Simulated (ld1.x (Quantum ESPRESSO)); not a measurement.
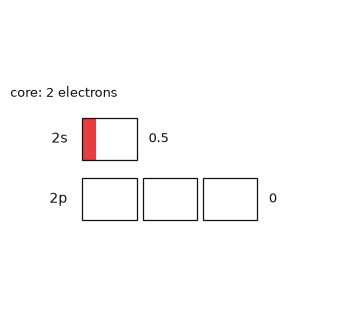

Fig. 1: The valence shells of the reference configuration: a box for each of the 2l + 1 orbitals, shaded by the share of the shell that is filled, with the electron count at the right. The shells are those of the unaltered input.

**Li: pseudopotential generation**

- system: lithium (Li, Z = 3), core [He], reference valence 2s0.5 2p0 (an ion of charge +0.5), valence charge 1. (This line and the method describe the unaltered input from which the odd one was made.)
- method: TM potential, PBE, scalar-relativistic, made with ld1.x (Quantum ESPRESSO) 7.5

**The program's output**
```
     Program LD1 v.7.5
     --------------------------- All-electron run ----------------------------

     Li
     scalar relativistic calculation

     atomic number is  3.00
     dft =PBE   lsd =0 sic =0 latt =0  beta=0.20 tr2=1.0E-14
     Exchange-correlation= PBE
                           (   1   4   3   4   0   0   0)
     mesh =1017 r(mesh) =  99.62247 a.u. xmin = -7.00 dx = 0.01250
     1 Ry =  13.60569312 eV, c = 137.03599908

     n l     nl                  e(Ry)          e(Ha)          e(eV)
     1 0     1S 1( 2.00)        -4.0982        -2.0491       -55.7587
     2 0     2S 1( 0.50)        -0.3927        -0.1964        -5.3431
     2 1     2P 1( 0.00)        -0.2458        -0.1229        -3.3446

     final scf error:  7.7E-15 reached in  30 iterations

     Etot =     -14.753971 Ry,      -7.376986 Ha,    -200.738002 eV

     Ekin =      14.667884 Ry,       7.333942 Ha,     199.566731 eV
     Encl =     -33.294705 Ry,     -16.647353 Ha,    -452.997544 eV
     Eh   =       7.317676 Ry,       3.658838 Ha,      99.562052 eV
     Exc  =      -3.444826 Ry,      -1.722413 Ha,     -46.869241 eV

     normalization and overlap integrals

     s(1S/1S) =  1.000000  <r> =   0.5811  <r2> =    0.4642  r(max) =   0.3593
     s(2S/2S) =  1.000000  <r> =   3.5378  <r2> =   14.7757  r(max) =   2.8976
     s(2P/2P) =  1.000000  <r> =   4.0654  <r2> =   20.0844  r(max) =   3.2426

     ------------------------ End of All-electron run ------------------------

     --------------------- Generating NC pseudopotential ---------------------

      Generating local potential from pseudized AE potential:
      Matching radius rcloc =   1.9500

      Local pseudo, rcloc= 1.967 Estimated cut-off energy=     6.10 Ry

      Wfc   2S  rcut= 1.918  Using Troullier-Martins method

      Wfc   2P  rcut= 4.164  Using Troullier-Martins method

     ------------------- End of pseudopotential generation -------------------

     --------------------------- All-electron run ----------------------------

     Li
     scalar relativistic calculation

     atomic number is  3.00
     dft =PBE   lsd =0 sic =0 latt =0  beta=0.20 tr2=1.0E-14
     Exchange-correlation= PBE
                           (   1   4   3   4   0   0   0)
     mesh =1017 r(mesh) =  99.62247 a.u. xmin = -7.00 dx = 0.01250
     1 Ry =  13.60569312 eV, c = 137.03599908

     n l     nl                  e(Ry)          e(Ha)          e(eV)
     1 0     1S 1( 2.00)        -4.0982        -2.0491       -55.7587
     2 0     2S 1( 0.50)        -0.3927        -0.1964        -5.3431
     2 1     2P 1( 0.00)        -0.2458        -0.1229        -3.3446

     final scf error:  7.7E-15 reached in  30 iterations

     Etot =     -14.753971 Ry,      -7.376986 Ha,    -200.738002 eV

     Ekin =      14.667884 Ry,       7.333942 Ha,     199.566731 eV
     Encl =     -33.294705 Ry,     -16.647353 Ha,    -452.997544 eV
     Eh   =       7.317676 Ry,       3.658838 Ha,      99.562052 eV
     Exc  =      -3.444826 Ry,      -1.722413 Ha,     -46.869241 eV

     normalization and overlap integrals

     s(1S/1S) =  1.000000  <r> =   0.5811  <r2> =    0.4642  r(max) =   0.3593
     s(2S/2S) =  1.000000  <r> =   3.5378  <r2> =   14.7757  r(max) =   2.8976
     s(2P/2P) =  1.000000  <r> =   4.0654  <r2> =   20.0844  r(max) =   3.2426

     ------------------------ End of All-electron run ------------------------

     Computing logarithmic derivative in   4.57294
     Computing logarithmic derivative in   4.57294
     Computing the partial wave expansion
     R is outside the sphere for l=    0 j= 0.00
     R is outside the sphere for l=    1 j= 0.00

     ---------------------- Testing the pseudopotential ----------------------

     Li
     scalar relativistic calculation

     atomic number is  3.00   valence charge is  1.00
     dft =PBE   lsd =0 sic =0 latt =0  beta=0.20 tr2=1.0E-14
     mesh =1017 r(mesh) =  99.62247 xmin = -7.00 dx = 0.01250

     n l     nl             e AE (Ry)        e PS (Ry)    De AE-PS (Ry)
     1 0     2S   1( 0.50)       -0.39271       -0.39271        0.00000
     2 1     2P   1( 0.00)       -0.24582       -0.24582        0.00000

     eps = 8.8E-15  iter =  7

     Etot =     -14.753971 Ry,      -7.376986 Ha,    -200.738002 eV
     Etotps =    -0.232649 Ry,      -0.116325 Ha,      -3.165352 eV

     Ekin =       0.085092 Ry,       0.042546 Ha,       1.157732 eV
     Encl =      -0.420440 Ry,      -0.210220 Ha,      -5.720378 eV
     Ehrt =       0.063815 Ry,       0.031907 Ha,       0.868243 eV
     Ecxc =      -0.096006 Ry,      -0.048003 Ha,      -1.306231 eV
     Epseu=       0.134891 Ry,       0.067445 Ha,       1.835282 eV

     ---------------------- End of pseudopotential test ----------------------
```

**Input file**
```
 &input
   title='Li', zed=3., rel=1, dft='PBE', iswitch=3,
   config='[He] 2s0.5 2p0',
   nld=2, rlderiv=4.55, eminld=-2.0, emaxld=5.0, deld=0.02
 /
 &inputp
   pseudotype=2, tm=.true., lloc=-1, rcloc=1.95,
   nlcc=.false.,
   file_pseudopw='Li.UPF', file_wfcaegen='ae.wfc', file_wfcncgen='nc.wfc', file_beta='beta', file_chi='chi'
 /
2
2S  2  0   0.50   0.00  1.90  1.90  0.0
2P  2  1   0.00   0.00  4.20  4.20  0.0
 &test
   configts(1)='2s0.5 2p0'
 /
```

Run as:
```bash
ld1.x < Li.in > Li.out
```

**What the run reported**

```
quantity                      value
 outcome                  generated
hardware  1 CPU thread, shared host
```

**What is odd here**

The input is odd on purpose: pseudo principal number of 2S raised by one. The program ran to the end. The all-electron atom is untouched: its total energy equals that from the unaltered input (−14.7540 Ry). The pseudo-atom's energy and levels in the reference configuration are also those from the unaltered input, so the oddity leaves no trace there. The pseudo-atom meets the occupied all-electron levels that the test lists within 0.00001 Ry. No test for ghost states or cutoffs was run on this potential, so its soundness isn't shown.

Run times: of two timed runs behind this, the shorter took 0.25 s of wall time and the longer 0.97 s, on one thread (processor not recorded).
